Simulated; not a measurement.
# CoW3: a scan of the volume, part 2 of 4

The task, for CoW3: follow energy and moments against volume.

DFT PBE, scalar-relativistic, plane waves, PAW.

**5. V/V0 = 0.96, start: ferromagnetic**

input.yaml reads:

```yaml
crystal:
  lattice:
    - [0.0, 3.0644095784, 3.0644095784]
    - [3.0644095784, 0.0, 3.0644095784]
    - [3.0644095784, 3.0644095784, 0.0]
  atoms:
    - { symbol: W, position: [0.25, 0.25, 0.25] }
    - { symbol: W, position: [0.75, 0.75, 0.75] }
    - { symbol: W, position: [0.5, 0.5, 0.5] }
    - { symbol: Co, position: [0.0, 0.0, 0.0], spin: 2.0 }
basis:
  ecutwfc: 420
kpoints:
  mp_grid: { grid: [12, 12, 12] }
hamiltonian:
  xc: pbe
scf:
  occupations: { method: gaussian, width: 0.1 }
  lower_state_search: "off"
output:
  forces: true
  stress: true
  eigenvalues: true
  populations: true
magnetization:
  spin_polarized: true
```

Command:

```
> dft run input.yaml --threads 1 --pin off --max-ram 2560MiB --backend cpu --events-out ev --progress --plain --runs-dir out
```

Log:

```text
Warning: RAYON_NUM_THREADS=1 ignored (pool sized by the plan → 1); use --threads N
Engine: dft, x86_64-unknown-linux-gnu
Pseudopotentials: kind: paw
Pseudopotential: W, paw, valence charge 14, recommended cutoff 420 eV (normal), W.paw
Pseudopotential: Co, paw, valence charge 17, recommended cutoff 420 eV (normal), Co.paw
Functional definition: PBE
  parameter kappa = 0.804
  parameter beta = 0.06672455060314922
  exchange = pbe_x(kappa = kappa, mu = beta*pi^2/3)
  correlation = pbe_c(beta = beta)
Crystal: 4 atoms, lattice volume = 57.553 Å³
Basis set: ecut = 420 eV, 1139 PW (Γ), exchange–correlation on 60×60×60 points (8 copies of the dense FFT grid, shifted against one another)
Bands: 37, of which v1, the nominal top of the filled ones, is band 30 counted from 1 (29 counted from 0)
Symmetry: 48 space group operations
Space group: Fm-3m (ITA 225), of the structure as read, at distance tolerance 3.9e-5 Å
Magnetic group: BNS 225.116 (UNI 1618), of the structure as read, at distance tolerance 3.9e-5 Å
k-points: 72 of 1728
Non-local potential: W, projectors of the file, l = 0: 3, l = 1: 2, l = 2: 2, l = 3: 1
Non-local potential: Co, projectors of the file, l = 0: 3, l = 1: 2, l = 2: 3, l = 3: 1
PAW form: soft (Blöchl's): semilocal exchange-correlation on the pseudo side does not see the compensation charge
PAW one-centre angular grid: W, 590 points (default); XC on 64 Gauss nodes
PAW one-centre angular grid: Co, 590 points (default); XC on 64 Gauss nodes
Initial density: superposition of atomic densities (chi_scale 0.1, normalization cell)
Starting moments: Σ|m| = 2 μB on 1 of 4 sites
Initial wavefunctions: pseudopotential atomic-orbital guess
Functional: x = pbe(κ = 0.804, μ = 0.2195149727645171), c = pbe(β = 0.06672455060314922)
SCF iter   1: F=—  HF=-36280.452225 eV  |F-HF|=—  |Δ(HF+E_count)|=         —  Δρ=1.06e-1 (↑3.60e-2 ↓1.06e-1)  dr2=8.82e0  dr2_m=1.64e0  M=0.939 μB ∫|m|=1.083 μB  β_m=0.30  ethr=3.10e-3  ⟨swp⟩=5.5  Hψ=17402  notcnv=0
preconditioner: auto → Kerker (q_TF=auto, 2.740 Å⁻¹)  [metal: Δε(μ)=0.019 eV  Ē_g=5.696 eV  σ=0.100 eV  W_gap=0.11  n_scr=14 (ndim 8)  ℏωp=25.4 eV  f_vac=0.000  D(μ)=3.55/eV (n_scr^D=26)]
spin=Collinear: Kerker preconditioning applied to the charge; magnetization (m = ρ↑ − ρ↓) channel mixes plain (no charge-response kernel on spin).
SCF iter   2: F=—  HF=-36280.263330 eV  |F-HF|=—  |Δ(HF+E_count)|=   1.89e-1  Δρ=8.54e-2 (↑6.82e-2 ↓8.54e-2)  dr2=8.69e0  dr2_m=9.32e-2  M=1.824 μB ∫|m|=1.917 μB  β_m=1.00  ethr=3.10e-3  ⟨swp⟩=2.3  Hψ=8579  notcnv=0  defer=271
SCF iter   3: F=—  HF=-36279.767905 eV  |F-HF|=—  |Δ(HF+E_count)|=   4.95e-1  Δρ=4.56e-2 (↑2.71e-2 ↓4.56e-2)  dr2=1.57e0  dr2_m=4.55e-1  M=1.261 μB ∫|m|=1.450 μB  β_m=0.30  ethr=3.10e-3  ⟨swp⟩=2.0  Hψ=8492  notcnv=0  defer=259
SCF iter   4: F=—  HF=-36279.548577 eV  |F-HF|=—  |Δ(HF+E_count)|=   2.19e-1  Δρ=1.29e-2 (↑1.29e-2 ↓4.90e-3)  dr2=1.57e-1  dr2_m=1.87e-2  M=1.580 μB ∫|m|=1.721 μB  β_m=0.30  ethr=2.65e-3  ⟨swp⟩=2.2  Hψ=8777  notcnv=0  defer=242
SCF iter   5: F=—  HF=-36279.556280 eV  |F-HF|=—  |Δ(HF+E_count)|=   7.70e-3  Δρ=1.17e-2 (↑8.68e-3 ↓1.17e-2)  dr2=2.22e-2  dr2_m=5.00e-2  M=1.473 μB ∫|m|=1.623 μB  β_m=0.30  ethr=2.66e-4  ⟨swp⟩=2.0  Hψ=7618  notcnv=0  defer=246
SCF iter   6: F=—  HF=-36279.565222 eV  |F-HF|=—  |Δ(HF+E_count)|=   8.94e-3  Δρ=6.74e-3 (↑6.74e-3 ↓6.02e-3)  dr2=2.95e-3  dr2_m=2.07e-2  M=1.502 μB ∫|m|=1.644 μB  β_m=1.00  ethr=3.76e-5  ⟨swp⟩=2.1  Hψ=7234  notcnv=0  defer=238
SCF iter   7: F=—  HF=-36279.575425 eV  |F-HF|=—  |Δ(HF+E_count)|=   1.02e-2  Δρ=4.50e-3 (↑1.31e-3 ↓4.50e-3)  dr2=5.92e-3  dr2_m=4.38e-3  M=1.470 μB ∫|m|=1.613 μB  β_m=0.30  ethr=5.00e-6  ⟨swp⟩=2.0  Hψ=9357  notcnv=0  defer=238
SCF iter   8: F=—  HF=-36279.577014 eV  |F-HF|=—  |Δ(HF+E_count)|=   1.59e-3  Δρ=3.29e-3 (↑1.67e-3 ↓3.29e-3)  dr2=1.45e-3  dr2_m=3.24e-3  M=1.471 μB ∫|m|=1.609 μB  β_m=0.30  ethr=5.00e-6  ⟨swp⟩=1.5  Hψ=5476  notcnv=0  defer=238
Mixer restart at iter 8: flushing history
spin-set hold released at iteration 8 (site moments contracting): the magnetisation degrees of freedom join the quasi-Newton model from the next iteration; the mixer history was flushed
SCF iter   9: F=—  HF=-36279.578242 eV  |F-HF|=—  |Δ(HF+E_count)|=   1.23e-3  Δρ=2.45e-3 (↑2.45e-3 ↓1.26e-3)  dr2=5.96e-4  dr2_m=1.79e-3  M=1.477 μB ∫|m|=1.612 μB  β_m=0.57  ethr=2.46e-6  ⟨swp⟩=1.7  Hψ=5811  notcnv=0  defer=238
SCF iter  10: F=—  HF=-36279.581248 eV  |F-HF|=—  |Δ(HF+E_count)|=   3.01e-3  Δρ=7.72e-3 (↑6.00e-4 ↓7.72e-3)  dr2=3.06e-2  dr2_m=7.44e-3  M=1.430 μB ∫|m|=1.563 μB  β_m=0.24  ethr=1.01e-6  ⟨swp⟩=2.0  Hψ=9556  notcnv=0  defer=238  recentre
SCF iter  11: F=—  HF=-36279.579730 eV  |F-HF|=—  |Δ(HF+E_count)|=   1.52e-3  Δρ=1.88e-3 (↑1.88e-3 ↓9.68e-4)  dr2=3.37e-4  dr2_m=1.06e-3  M=1.465 μB ∫|m|=1.595 μB  β_m=0.56  ethr=1.01e-6  ⟨swp⟩=2.0  Hψ=9493  notcnv=0  defer=238
SCF iter  12: F=—  HF=-36279.580951 eV  |F-HF|=—  |Δ(HF+E_count)|=   1.22e-3  Δρ=3.60e-4 (↑8.61e-5 ↓3.60e-4)  dr2=3.97e-5  dr2_m=2.33e-5  M=1.434 μB ∫|m|=1.553 μB  β_m=0.79  ethr=5.71e-7  ⟨swp⟩=2.0  Hψ=8929  notcnv=0  defer=236
SCF iter  13: F=—  HF=-36279.580977 eV  |F-HF|=—  |Δ(HF+E_count)|=   2.61e-5  Δρ=4.69e-4 (↑1.03e-4 ↓4.69e-4)  dr2=1.43e-4  dr2_m=2.26e-5  M=1.429 μB ∫|m|=1.547 μB  β_m=0.79  ethr=6.74e-8  ⟨swp⟩=1.6  Hψ=5697  notcnv=0  defer=236
SCF iter  14: F=—  HF=-36279.580979 eV  |F-HF|=—  |Δ(HF+E_count)|=   2.09e-6  Δρ=2.12e-4 (↑8.84e-5 ↓2.12e-4)  dr2=4.33e-5  dr2_m=2.70e-6  M=1.425 μB ∫|m|=1.543 μB  β_m=0.70  ethr=6.74e-8  ⟨swp⟩=1.9  Hψ=6077  notcnv=0  defer=236
SCF iter  15: F=—  HF=-36279.580978 eV  |F-HF|=—  |Δ(HF+E_count)|=   1.75e-6  Δρ=7.15e-5 (↑2.76e-5 ↓7.15e-5)  dr2=4.21e-6  dr2_m=2.91e-7  M=1.427 μB ∫|m|=1.545 μB  β_m=0.85  ethr=6.74e-8  ⟨swp⟩=1.5  Hψ=5273  notcnv=0  defer=236
SCF iter  16: F=—  HF=-36279.580978 eV  |F-HF|=—  |Δ(HF+E_count)|=   4.31e-9  Δρ=3.71e-5 (↑1.28e-5 ↓3.71e-5)  dr2=1.08e-6  dr2_m=9.10e-8  M=1.426 μB ∫|m|=1.544 μB  β_m=0.92  ethr=7.13e-9  ⟨swp⟩=1.0  Hψ=5088  notcnv=0  defer=236
SCF iter  17: F=-36279.580977 eV  HF=-36279.580977 eV  |F-HF|=3.25e-8  |Δ(HF+E_count)|=   3.70e-8  Δρ=5.30e-6 (↑3.32e-6 ↓5.30e-6)  dr2=3.71e-8  dr2_m=1.84e-9  M=1.426 μB ∫|m|=1.544 μB  ethr=1.69e-10  ⟨swp⟩=8.8  Hψ=19533  notcnv=0
SCF 1 converged in 17 iterations: F = -36279.580977 eV  dr2 = 3.71e-8
SCF converged after 17 iterations
Magnetization: 1.4260 μB (30.2130 up, 28.7870 down)
Absolute magnetization: 1.5460 μB (∫|ρ↑−ρ↓|, with the PAW one-centre terms)
Spin contamination: 0.0768 ħ² per cell (⟨S²⟩ above its minimum at these occupations)
Per-site moments (μB) at R_I (Å): [(0.1104031188152843, 1.094715823779089), (0.11040311881528436, 1.0947158237790888), (0.017362692957175362, 1.094715823779089), (1.1610018402444102, 1.0947158237790888)]
Free energy (F): -36279.580977 eV
Harris-Foulkes:  -36279.580977 eV  (|F-HF|=3.25e-8)
Internal energy: -36279.559746 eV  (E = F + TS)
E sigma→0 (E₀):  -36279.570362 eV
Entropy (-TS):   -0.021231 eV (-5.308 meV/atom)
Fermi energy:    22.303911 eV
--- Per-component energies (eV) ---
  E_band       = -445.178217
  E_kinetic    = 1808.071939
  E_local      = -4896.874495  (includes V_loc(G=0)·N_el)
  E_nonlocal   = 456.448410
  E_hartree    = 1986.563827
  E_xc         = -961.330092
  E_vxc        = -923.620102  (∫ρ·V_xc dr)
  E_paw        = -27202.243516  (= ΣΔE_a)
  E_vpaw       = -862.320455  (= ΣTr[D̂ρ^β])
  E_aug_tail   = -0.000104  (compensation charges beyond the density's cutoff)
  E_ewald      = -7470.195714
  E_smearing   = -0.021231  (= −TS)
  E_closure    = -0.000000  (closes the sum)
  Σ components = -36279.580977   (vs F -36279.580977, Δ=0.00e0)
--- Forces (eV/Å), atoms counted from 1 ---
  atom   1  W     -0.00000000    -0.00000000     0.00000000
  atom   2  W      0.00000000    -0.00000000     0.00000000
  atom   3  W      0.00000000    -0.00000000     0.00000000
  atom   4  Co    -0.00000000     0.00000000    -0.00000000
  max |Σ_I F_I| component: 3.70e-17 eV/Å
--- Stress (GPa, compression-positive) ---
       11.694335       0.000000      -0.000000
        0.000000      11.694335      -0.000000
       -0.000000      -0.000000      11.694335
  P = ⅓ Tr σ = 11.6943 GPa (116.943 kbar)
--- Band table (eV; the first three rows and the last of 144) ---
  k-point 0 ↑: bands = ["-73.7732", "-51.8202", "-51.7479", "-51.2813", "-37.0382", "-37.0382", "-37.0382", "-16.2481", "-16.2481", "-16.2481", "-16.1971", "-16.1971", "-16.1971", "-15.3604", "-15.3604", "-15.3604", "12.6583", "16.5107", "16.5107", "18.8059", "18.8059", "18.8059", "19.2355", "19.2355", "19.2355", "20.5245", "20.5245", "20.5245", "20.9657", "20.9657", "25.4630", "25.4630", "25.7142", "25.7142", "25.7142", "26.0209", "26.0209"]
  k-point 1 ↑: bands = ["-73.7732", "-51.8181", "-51.7486", "-51.2828", "-37.0382", "-37.0382", "-37.0382", "-16.3055", "-16.2773", "-16.2773", "-16.1709", "-16.1709", "-16.1282", "-15.3730", "-15.3572", "-15.3572", "12.7848", "16.5838", "16.5838", "18.5448", "18.7554", "18.7554", "19.2861", "19.2861", "19.3196", "20.4820", "20.4820", "20.6203", "20.9972", "20.9972", "25.1651", "25.3256", "25.3256", "25.4484", "25.4484", "26.1844", "26.1844"]
  k-point 2 ↑: bands = ["-73.7732", "-51.8122", "-51.7508", "-51.2868", "-37.0382", "-37.0382", "-37.0381", "-16.3576", "-16.3213", "-16.3213", "-16.1351", "-16.1351", "-16.0490", "-15.4029", "-15.3481", "-15.3481", "13.1535", "16.7975", "16.7975", "18.1562", "18.6776", "18.6776", "19.2427", "19.3575", "19.3575", "20.3276", "20.3276", "20.8385", "21.1243", "21.1243", "24.0153", "24.7328", "24.7328", "25.3425", "25.3425", "26.2306", "26.2306"]
  k-point 71 ↓: bands = ["-72.3895", "-51.7090", "-51.7090", "-51.3066", "-35.6884", "-35.6879", "-35.6879", "-16.5637", "-16.2886", "-16.2886", "-16.1569", "-15.8196", "-15.8152", "-15.3628", "-15.3628", "-15.2463", "16.6143", "16.7713", "16.7713", "17.2626", "19.6673", "19.7429", "19.7429", "19.8800", "19.9529", "20.2540", "20.2540", "20.5852", "22.0994", "22.4143", "22.4143", "23.4739", "24.4594", "24.9954", "25.0667", "25.4125", "25.4125"]
--- Löwdin populations: 4 sites ---
  site symbol       q [e]    m [muB]
     0      W     13.8779     0.1583
     1      W     13.8779     0.1583
     2      W     14.0656     0.0150
     3     Co     16.5590     1.1223
  spilling = 0.010502 (of n_electrons = 59.000000)
```

It took 61 s on 1 thread of Intel Xeon at 2.50GHz (Skylake/Cascade Lake), shared host; peak memory 0.51 GiB.

This run gives -9069.8926 eV/atom at zero smearing, pressure 11.69 GPa and no gap on the mesh. Site moments in spheres: W +0.11 (×2), Co +1.16 μB; cell moment 1.43 μB.

**6. V/V0 = 1, start: ferromagnetic**

input.yaml: that of step 5 with these lines changed.

```diff
@@ -2,5 +2,5 @@
   lattice:
-    - [0.0, 3.0644095784, 3.0644095784]
-    - [3.0644095784, 0.0, 3.0644095784]
-    - [3.0644095784, 3.0644095784, 0.0]
+    - [0.0, 3.1063930088, 3.1063930088]
+    - [3.1063930088, 0.0, 3.1063930088]
+    - [3.1063930088, 3.1063930088, 0.0]
   atoms:
@@ -24,2 +24,6 @@
   populations: true
+  write_density: true
+  write_potential: true
+  elf: true
+  volumetric_format: npy
 magnetization:
```

Command:

```
> dft run input.yaml --threads 1 --pin off --max-ram 2560MiB --backend cpu --events-out ev --progress --plain --runs-dir out
```

Log, cut to the lines that bear on the results:

```text
[...]
SCF converged after 21 iterations
an eigenvalue changed by more than its tolerance at an iteration that met the thresholds in force, so the SCF went on 1 time: the last check found none over its tolerance
Magnetization: 1.6135 μB (30.3067 up, 28.6933 down)
Absolute magnetization: 1.7403 μB (∫|ρ↑−ρ↓|, with the PAW one-centre terms)
[...]
       -0.000790      -0.000000      -0.000000
       -0.000000      -0.000790      -0.000000
       -0.000000      -0.000000      -0.000790
  P = ⅓ Tr σ = -0.0008 GPa (-0.008 kbar)
--- Band table (eV; the first three rows and the last of 144) ---
[...]
--- Löwdin populations: 4 sites ---
  site symbol       q [e]    m [muB]
     0      W     13.8744     0.1912
     1      W     13.8744     0.1912
     2      W     14.0492     0.0123
     3     Co     16.5516     1.2467
  spilling = 0.011023 (of n_electrons = 59.000000)
```

It took 94 s on 1 thread of Intel Xeon at 2.50GHz (Skylake/Cascade Lake), shared host; peak memory 0.53 GiB.

Site by site:

```
atom  moment in the atom's sphere (μB)  Löwdin electrons
  W1                              0.14             13.87
  W2                              0.14             13.87
  W3                              0.02             14.05
 Co4                              1.29             16.55
```

The Löwdin counts miss 0.65 of the 59 electrons, which the atomic orbitals do not span, so they are no charges.

Axes a, b and c in the maps are those of this run's conventional cell (a, b, c = 6.213, 6.213, 6.213 Å).

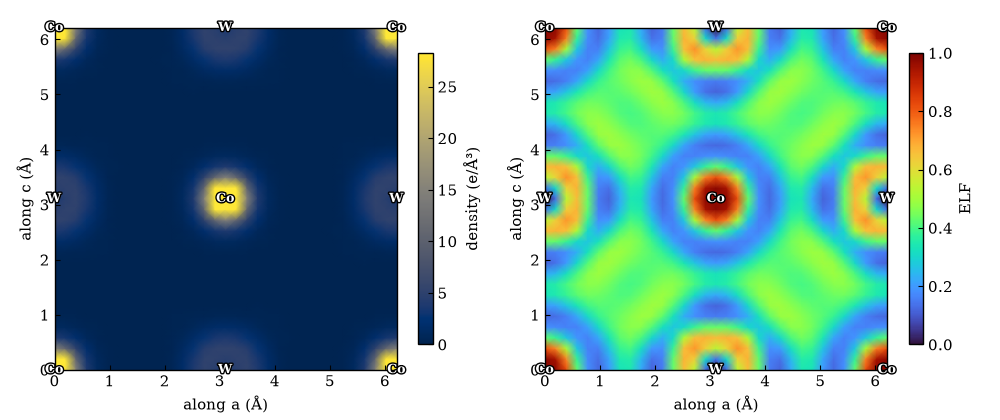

Density (left) and ELF (right) in a lattice plane of the grid's cell (edges 6.21 and 6.21 Å, at 0.000 of the third edge), which holds W and Co. Only atoms in the plane are labelled; the density scale stops at 28.27 e/Å³. Both are smooth fields of the valence electrons: close to the nuclei they are not physical.

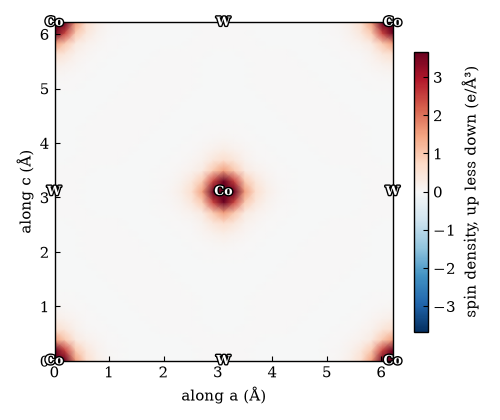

Spin density in a lattice plane of the grid's cell (edges 6.21 and 6.21 Å, at 0.000 of the third edge), which holds W and Co.

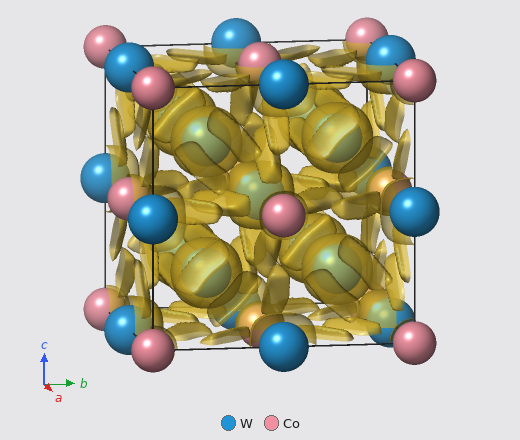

Surface of ELF = 0.43, drawn in one cell.

Maxima of ELF outside the ion cores: 0.49 between the atoms, 1.6 Å from W.

Result: -9069.9133 eV/atom at zero smearing, pressure 0.00 GPa and no gap on the mesh. Site moments in spheres: W +0.14 (×2), Co +1.29 μB; cell moment 1.61 μB.

(Part 2 of 4 ends here.)
